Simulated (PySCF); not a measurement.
```xyz
20

C    -1.2350    0.9621   -0.8323
C    -0.5868   -0.2544   -0.1592
C    -0.8384   -1.5023   -1.0064
C    -1.1808   -0.4563    1.2407
C     0.8928   -0.0056   -0.0279
C     1.4695    1.0718    0.6949
C     2.8272    1.0175    0.6219
S     3.2941   -0.3379   -0.3187
N     1.7575   -0.8047   -0.5980
H    -1.1006    1.8605   -0.2345
H    -2.3015    0.7900   -0.9592
H    -0.7935    1.1314   -1.8121
H    -0.4126   -1.3773   -1.9980
H    -0.3727   -2.3702   -0.5479
H    -1.9072   -1.6818   -1.0999
H    -0.7014   -1.2977    1.7365
H    -2.2464   -0.6614    1.1646
H    -1.0444    0.4294    1.8568
H     0.9174    1.8251    1.2250
H     3.5577    1.6726    1.0507
```

Geometry: GFN2-xTB.

The calculation used PySCF, PBE0/pcSseg-1, SCF density, gas phase, non-relativistic.

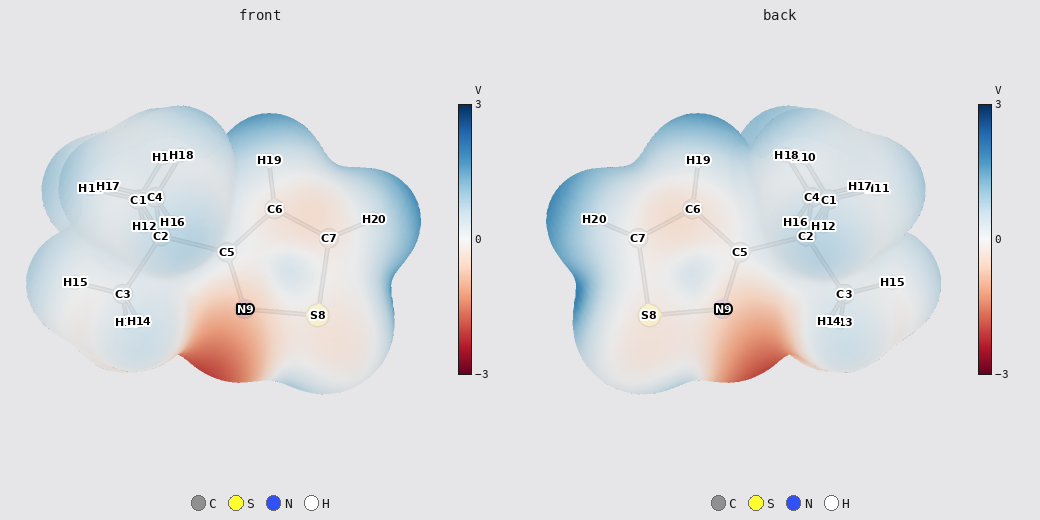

C7H11NS (SMILES CC(C)(C)c1ccsn1). The electrostatic potential painted on the density surface at 0.004 e/bohr³, seen from the front and from behind; red is negative and blue positive.

### Which sites attract a positive test charge, and which a negative one?

A positive charge is drawn to the negative regions and a negative charge to the positive ones. The most negative region (about −2.0 V) lies over N9, the most positive (about +1.8 V) over C7, S8 and H20. N9 is a likely acceptor of a hydrogen bond.

The PBE0/pcSseg-1 NMR shielding run behind this (20 atoms in its input) took 89 s of wall time on one thread of Arm Neoverse N1, with a peak memory of 1 GiB. The host was shared with other jobs.
